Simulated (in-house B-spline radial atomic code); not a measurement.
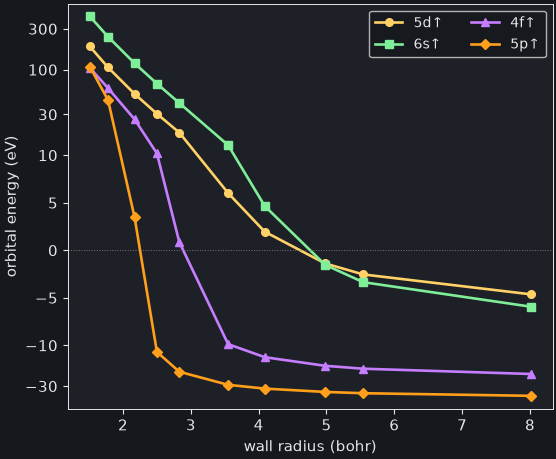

Atomic lutetium (Lu); electrons: [Xe] 4f14 5d1 6s2 (high spin). It is put inside a hard spherical wall of varying radius. Level of theory: scalar-relativistic (spin-free one-electron X2C) Hartree-Fock, spin-polarised, average of configuration, Fermi nucleus, hard spherical wall, basis-set limit. Computed with an in-house B-spline radial code. The plot shows the outer orbital energies (spin up), on a scale that is linear within ±10 eV and logarithmic beyond.

### Describe the level shifts under confinement.

The levels rise as the wall closes in: 5d↑ goes from −4.63 eV at 8.01 bohr to 186.9 eV at 1.51 bohr and passes zero between 4.98 and 4.09 bohr. On compression 5d↑ drops below 6s↑ between 4.98 and 4.09 bohr and 4f↑ drops below 5p↑ between 1.78 and 1.51 bohr; in each crossing pair the level of higher l rises less. The fastest to rise is 6s↑ (by 426.0 eV), the slowest 4f↑ (by 127.0 eV): the wall presses hardest on the most extended orbitals.

Cost: 10 timed runs behind this took 0.25 to 0.42 s of wall time each (median 0.32 s), on one thread (processor not recorded).
